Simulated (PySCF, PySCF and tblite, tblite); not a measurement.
**C6H5O2S−: a path driven as rotation about a bond, and NMR exchange**

Aim: the barrier and rate of rotation about a bond in C6H5O2S− (`C=CSc1ccc([O-])o1`), and what it does to NMR lines.

Programs: PySCF 2.14.0 with density-fitted response routines of our own, and tblite 0.8.0. All values are computed, except where a source is named. Atoms count from 0 throughout.

## 1. The starting structure

14 atoms, charge -1, multiplicity 1; geometry from: force field or distance geometry start.

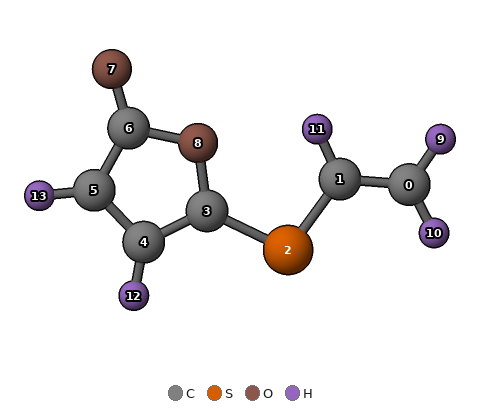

The starting geometry (carbon grey, sulfur orange, oxygen brown, hydrogen purple), atoms numbered.

## 2. GFN2-xTB relaxation, start minimum

Job settings and geometry (Å):

```
{"job": {"xc": "GFN2-xTB", "basis": "xTB", "kind": "relax"}, "charge": -1, "multiplicity": 1}
C      3.382800     0.137600     0.403100
C      2.031500     0.166600     0.368500
S      1.150400    -0.859700    -0.694400
C     -0.490600    -0.372500    -0.276600
C     -1.664000    -0.862400    -0.795600
C     -2.713700    -0.178500    -0.143100
C     -2.156400     0.707000     0.779600
O     -2.586700     1.507500     1.591100
O     -0.785200     0.550300     0.679400
H      3.908600     0.786800     1.091500
H      3.949800    -0.511900    -0.243900
H      1.500600     0.831200     1.050100
H     -1.761200    -1.607300    -1.563200
H     -3.766600    -0.295200    -0.300800
```

Command:

```console
$ OMP_NUM_THREADS=1 python ens_run.py task.json out
```

This one command runs the whole study; its stages follow in the order run.

What it wrote:

```text
step      E/eV     max force
  0    -733.41050    1.731
  1    -733.47328    1.495
  2    -733.50887    0.359
  3    -733.51853    0.249
  4    -733.52374    0.243
  5    -733.52660    0.169
  6    -733.52900    0.159
  7    -733.53089    0.187
  8    -733.53225    0.101
  9    -733.53289    0.049
 10    -733.53314    0.039
 11    -733.53328    0.036
 12    -733.53342    0.034
 13    -733.53359    0.039
 14    -733.53379    0.039
 15    -733.53397    0.041
 16    -733.53411    0.030
 17    -733.53421    0.027
 18    -733.53428    0.021
 19    -733.53432    0.018
 20    -733.53435    0.014
 21    -733.53437    0.014
 22    -733.53439    0.014
 23    -733.53441    0.016
 24    -733.53444    0.015
 25    -733.53446    0.015
 26    -733.53450    0.021
 27    -733.53454    0.023
 28    -733.53460    0.024
 29    -733.53465    0.019
 30    -733.53469    0.015
 31    -733.53472    0.016
 32    -733.53474    0.014
 33    -733.53475    0.010
 34    -733.53476    0.005
 35    -733.53476    0.004
 36    -733.53476    0.005
 37    -733.53477    0.005
 38    -733.53477    0.005
 39    -733.53477    0.003
 40    -733.51579    0.704
 41    -733.53367    0.397
 42    -733.54032    0.214
 43    -733.54231    0.104
 44    -733.54297    0.082
 45    -733.54342    0.090
 46    -733.54386    0.058
 47    -733.54411    0.040
 48    -733.54431    0.053
 49    -733.54457    0.070
 50    -733.54487    0.059
 51    -733.54514    0.043
 52    -733.54537    0.041
 53    -733.54564    0.070
 54    -733.54603    0.088
 55    -733.54653    0.070
 56    -733.54708    0.056
 57    -733.54766    0.063
 58    -733.54840    0.117
 59    -733.54937    0.151
 60    -733.55054    0.133
 61    -733.55189    0.090
 62    -733.55361    0.100
 63    -733.55635    0.194
 64    -733.56023    0.258
 65    -733.56404    0.231
 66    -733.56504    0.242
 67    -733.56799    0.263
 68    -733.57074    0.128
 69    -733.57263    0.101
 70    -733.57633    0.152
 71    -733.57868    0.150
 72    -733.58130    0.115
 73    -733.58370    0.133
 74    -733.58648    0.151
 75    -733.58976    0.185
 76    -733.59268    0.213
 77    -733.59768    0.159
 78    -733.60217    0.145
 79    -733.60489    0.157
 80    -733.60817    0.130
 81    -733.61058    0.164
 82    -733.61280    0.177
 83    -733.61413    0.127
 84    -733.61533    0.076
 85    -733.61585    0.054
 86    -733.61640    0.068
 87    -733.61695    0.068
 88    -733.61759    0.086
 89    -733.61824    0.073
 90    -733.61887    0.055
 91    -733.61963    0.062
 92    -733.62008    0.058
 93    -733.62073    0.057
 94    -733.62130    0.058
 95    -733.62193    0.061
 96    -733.62248    0.065
 97    -733.62297    0.061
 98    -733.62331    0.043
 99    -733.62359    0.029
100    -733.62372    0.023
101    -733.62378    0.021
102    -733.62384    0.022
103    -733.62392    0.023
104    -733.62399    0.027
105    -733.62408    0.026
106    -733.62420    0.032
107    -733.62438    0.035
108    -733.62458    0.041
109    -733.62479    0.051
110    -733.62501    0.050
111    -733.62529    0.050
112    -733.62559    0.055
113    -733.62584    0.040
114    -733.62600    0.026
115    -733.62611    0.026
116    -733.62623    0.034
117    -733.62638    0.031
118    -733.62653    0.038
119    -733.62667    0.032
120    -733.62679    0.030
121    -733.62688    0.024
122    -733.62694    0.013
123    -733.62697    0.008
124    -733.62698    0.005
125    -733.62698    0.004
126    -733.62699    0.003
```

Gain 0.216 eV; displacement 0.73 Å root mean square.

## 3. Relaxed scan, rotation

Job settings and geometry (Å):

```
{"job": {"xc": "GFN2-xTB", "basis": "xTB", "coordinate": [["t", [0, 1, 2, 3], 0.5], ["t", [11, 1, 2, 3], 0.5]], "kind": "drive"}, "charge": -1, "multiplicity": 1}
C      3.397031    -0.143804     0.451566
C      2.073079    -0.100024     0.433240
S      1.093592     0.142176    -1.016018
C     -0.514254     0.087031    -0.361025
C     -1.456547    -0.904246    -0.439186
C     -2.628458    -0.399776     0.125210
C     -2.383947     0.931287     0.510720
O     -3.091077     1.783380     1.056262
O     -1.060107     1.226385     0.181651
H      3.944650    -0.282919     1.369834
H      3.973990    -0.041467    -0.451707
H      1.474540    -0.194131     1.327951
H     -1.285564    -1.888703    -0.838602
H     -3.561994    -0.913856     0.253640
```

What it wrote:

```text
point  coordinate     E/eV
  0    104.000     -733.61745
  1    118.900     -733.58827
  2    133.800     -733.54804
  3    148.800     -733.49911
  4    163.900     -733.46248
  5    179.100     -733.43837
  6    194.300     -733.43992
  7    209.600     -733.47457
  8    224.700     -733.54315
  9    239.600     -733.60185
 10    254.400     -733.64149
 11    269.200     -733.65433
```

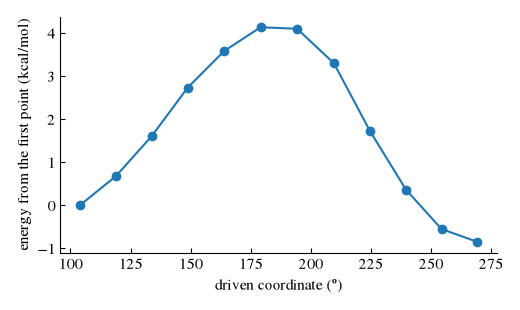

Energy along the scan.

## 4. Nudged elastic band, leg 1

Changed since step 3:

```diff
@@ -1,2 +1,2 @@
-{"job": {"xc": "GFN2-xTB", "basis": "xTB", "coordinate": [["t", [0, 1, 2, 3], 0.5], ["t", [11, 1, 2, 3], 0.5]], "kind": "drive"}, "charge": -1, "multiplicity": 1}
+{"job": {"xc": "GFN2-xTB", "basis": "xTB", "kind": "neb"}, "charge": -1, "multiplicity": 1}
 C      3.397031    -0.143804     0.451566
```

What it wrote:

```text
image   E - E0 / eV
  0       0.0000
  1       0.0502
  2       0.1429
  3       0.1913
  4       0.1176
  5       0.0089
  6      -0.0368
```

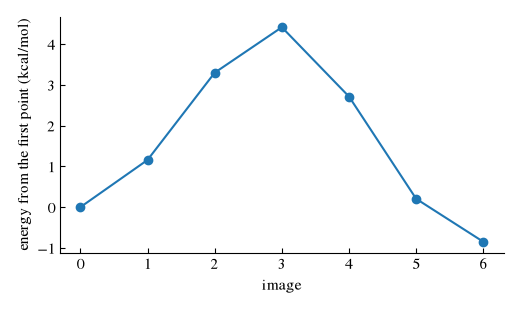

Energy along the band.

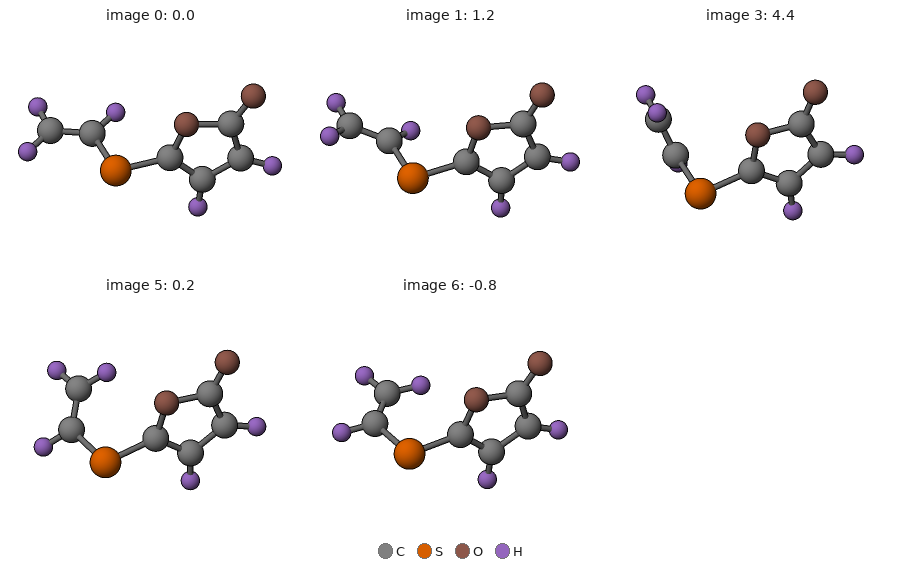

Images along the band, with energies in kcal/mol.

## 5. Saddle search, leg 1

Job settings and geometry (Å):

```
{"job": {"xc": "GFN2-xTB", "basis": "xTB", "kind": "saddle"}, "charge": -1, "multiplicity": 1}
C      2.715137     0.369272     0.519065
C      2.150917    -0.687272    -0.031389
S      1.131343    -0.553528    -1.507527
C     -0.380402    -0.154447    -0.748278
C     -1.489656    -0.928771    -0.544677
C     -2.439363    -0.121335     0.085306
C     -1.872836     1.153167     0.262561
O     -2.300998     2.191065     0.776345
O     -0.583664     1.116661    -0.274546
H      3.262479     0.313159     1.448568
H      2.623846     1.341668     0.065086
H      2.201048    -1.679246     0.398286
H     -1.587067    -1.959678    -0.836406
H     -3.430784    -0.400717     0.387605
```

What it wrote:

```text
step      E/eV     max force
  0    -733.43566   0.0453
  1    -733.43910   0.0696
  2    -733.43996   0.0791
  3    -733.44045   0.0117
  4    -733.44051   0.0245
  5    -733.44079   0.0168
  6    -733.44141   0.0464
  7    -733.44130   0.0086
  8    -733.44236   0.0447
  9    -733.44165   0.0122
 10    -733.44211   0.0132
 11    -733.44260   0.0149
 12    -733.44319   0.0172
 13    -733.44385   0.0186
 14    -733.44457   0.0194
 15    -733.44536   0.0212
 16    -733.44610   0.0216
 17    -733.44698   0.0239
 18    -733.44792   0.0248
 19    -733.44892   0.0256
 20    -733.44997   0.0266
 21    -733.45091   0.0270
 22    -733.45202   0.0292
 23    -733.45318   0.0301
 24    -733.45441   0.0310
 25    -733.45568   0.0310
 26    -733.45677   0.0319
 27    -733.45807   0.0337
 28    -733.45942   0.0337
 29    -733.46084   0.0346
 30    -733.46230   0.0360
 31    -733.46354   0.0364
 32    -733.46500   0.0373
 33    -733.46652   0.0373
 34    -733.46810   0.0387
 35    -733.46971   0.0396
 36    -733.47108   0.0396
 37    -733.47268   0.0405
 38    -733.47434   0.0405
 39    -733.47604   0.0414
 40    -733.47778   0.0419
 41    -733.47924   0.0428
 42    -733.48093   0.0424
 43    -733.48267   0.0439
 44    -733.48447   0.0439
 45    -733.48627   0.0452
 46    -733.48775   0.0447
 47    -733.49015   0.0461
 48    -733.49259   0.0468
 49    -733.49512   0.0469
 50    -733.49765   0.0475
 51    -733.49957   0.0469
 52    -733.50264   0.0498
 53    -733.50568   0.0510
 54    -733.50897   0.0519
 55    -733.51214   0.0526
 56    -733.51452   0.0495
 57    -733.51790   0.0610
 58    -733.52082   0.0652
 59    -733.52513   0.0738
 60    -733.51917   0.1038
 61    -733.52314   0.0504
 62    -733.52492   0.1052
 63    -733.52574   0.0426
 64    -733.52953   0.0466
 65    -733.53288   0.0484
 66    -733.53483   0.0431
 67    -733.53688   0.0619
 68    -733.53751   0.0653
 69    -733.53610   0.0698
 70    -733.53359   0.0731
lowest wavenumbers (cm-1): 37.4 58.0 108.5 200.4 239.0 303.2
```

The run did not converge, so its numbers are no properties of the molecule.

Point group C1; 0 imaginary modes.

## 6. Saddle search, leg 1

Job settings and geometry (Å):

```
{"job": {"xc": "GFN2-xTB", "basis": "xTB", "kind": "saddle"}, "charge": -1, "multiplicity": 1}
C      2.747637     0.367354     0.505921
C      2.131762    -0.673735    -0.020344
S      1.127972    -0.544889    -1.505464
C     -0.383842    -0.155429    -0.742264
C     -1.489907    -0.934031    -0.537556
C     -2.444093    -0.127126     0.086606
C     -1.884822     1.151501     0.256628
O     -2.316930     2.192137     0.761970
O     -0.593066     1.116112    -0.274569
H      3.285073     0.301036     1.440670
H      2.716162     1.330711     0.025629
H      2.123963    -1.649853     0.446186
H     -1.583488    -1.966026    -0.827178
H     -3.436419    -0.407762     0.383765
```

What it wrote:

```text
step      E/eV     max force
  0    -733.43837   0.0469
  1    -733.43987   0.0849
  2    -733.43916   0.1679
  3    -733.44029   0.0354
  4    -733.44033   0.0436
  5    -733.44055   0.0136
  6    -733.44054   0.0017
lowest wavenumbers (cm-1): -106.9 47.4 66.2 178.6 217.2 304.5
```

Point group C1; 1 imaginary mode, 107i cm⁻¹, carried by H11, H10, C0, C1. Steps downhill from it reached both ends.

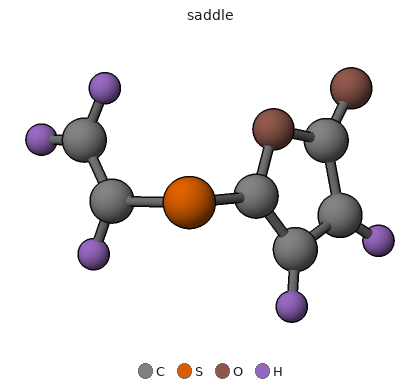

The saddle point.

## 7. Shieldings, start: PBE0/pcSseg-1

Job settings and geometry (Å):

```
{"job": {"kind": "nmr", "xc": "PBE0", "basis": "pcSseg-1", "pop": false}, "charge": -1, "multiplicity": 1}
C      3.397031    -0.143804     0.451566
C      2.073079    -0.100024     0.433240
S      1.093592     0.142176    -1.016018
C     -0.514254     0.087031    -0.361025
C     -1.456547    -0.904246    -0.439186
C     -2.628458    -0.399776     0.125210
C     -2.383947     0.931287     0.510720
O     -3.091077     1.783380     1.056262
O     -1.060107     1.226385     0.181651
H      3.944650    -0.282919     1.369834
H      3.973990    -0.041467    -0.451707
H      1.474540    -0.194131     1.327951
H     -1.285564    -1.888703    -0.838602
H     -3.561994    -0.913856     0.253640
```

What it wrote:

```text
coarse grid: 13416 points
cycle   1  E = -779.3963145994  dE =  1.740e+00  |g| = 9.446e-01  |ddm| = 3.853e+00
cycle   2  E = -778.8866457605  dE =  5.097e-01  |g| = 1.804e+00  |ddm| = 3.512e+00
cycle   3  E = -779.5509829349  dE = -6.643e-01  |g| = 3.757e-01  |ddm| = 2.950e+00
cycle   4  E = -779.5810747113  dE = -3.009e-02  |g| = 1.308e-01  |ddm| = 4.804e-01
cycle   5  E = -779.5835921185  dE = -2.517e-03  |g| = 5.584e-02  |ddm| = 1.265e-01
cycle   6  E = -779.5842163280  dE = -6.242e-04  |g| = 1.670e-02  |ddm| = 5.939e-02
cycle   7  E = -779.5842839463  dE = -6.762e-05  |g| = 5.402e-03  |ddm| = 2.413e-02
cycle   8  E = -779.5842901942  dE = -6.248e-06  |g| = 1.519e-03  |ddm| = 6.428e-03
final grid: 128272 points
cycle   9  E = -779.6616562802  dE = -1.354e-05  |g| = 1.474e-02  |ddm| = 3.478e-02
cycle  10  E = -779.6615876489  dE =  6.863e-05  |g| = 2.374e-02  |ddm| = 3.124e-02
cycle  11  E = -779.6616981134  dE = -1.105e-04  |g| = 2.220e-03  |ddm| = 2.146e-02
cycle  12  E = -779.6616991588  dE = -1.045e-06  |g| = 3.520e-04  |ddm| = 2.380e-03
cycle  13  E = -779.6616991750  dE = -1.621e-08  |g| = 2.237e-04  |ddm| = 5.243e-04
cycle  14  E = -779.6616991844  dE = -9.409e-09  |g| = 5.212e-05  |ddm| = 2.339e-04
cycle  15  E = -779.6616991850  dE = -6.073e-10  |g| = 1.799e-05  |ddm| = 7.693e-05
converged SCF energy = -779.6616991850

GIAO shielding tensors (ppm)
atom      isotropic    diamagn.    paramagn.     s11        s22        s33       span
  0 C       88.502     252.672    -164.171    -17.890    114.599    168.796    186.686
  1 C       16.575     259.525    -242.950    -84.848     24.155    110.418    195.266
  2 S      419.135    1056.454    -637.319    275.142    364.049    618.214    343.072
  3 C       79.021     254.747    -175.725     27.255     90.167    119.641     92.385
  4 C       55.607     253.581    -197.974    -38.805     62.353    143.274    182.079
  5 C      109.438     257.584    -148.146     65.754    113.277    149.283     83.530
  6 C        9.783     241.237    -231.455    -74.270     45.689     57.930    132.200
  7 O       51.930     398.160    -346.231    -87.942    -46.380    290.111    378.053
  8 O       42.276     404.229    -361.953   -132.909     88.125    171.614    304.523
  9 H       27.243      29.514      -2.270     23.537     26.121     32.072      8.535
 10 H       27.114      31.102      -3.988     24.337     25.701     31.306      6.969
 11 H       25.184      32.960      -7.776     21.297     24.735     29.521      8.224
 12 H       25.445      33.340      -7.894     24.254     24.539     27.543      3.288
 13 H       27.752      32.025      -4.273     24.999     27.684     30.573      5.574
```

It took 25 s on 1 thread of Intel Xeon at 2.80GHz, shared host; peak memory 0.84 GiB.

In short: HOMO -0.32 eV, LUMO 3.54 eV.

(Part 1 of 2 ends here.)
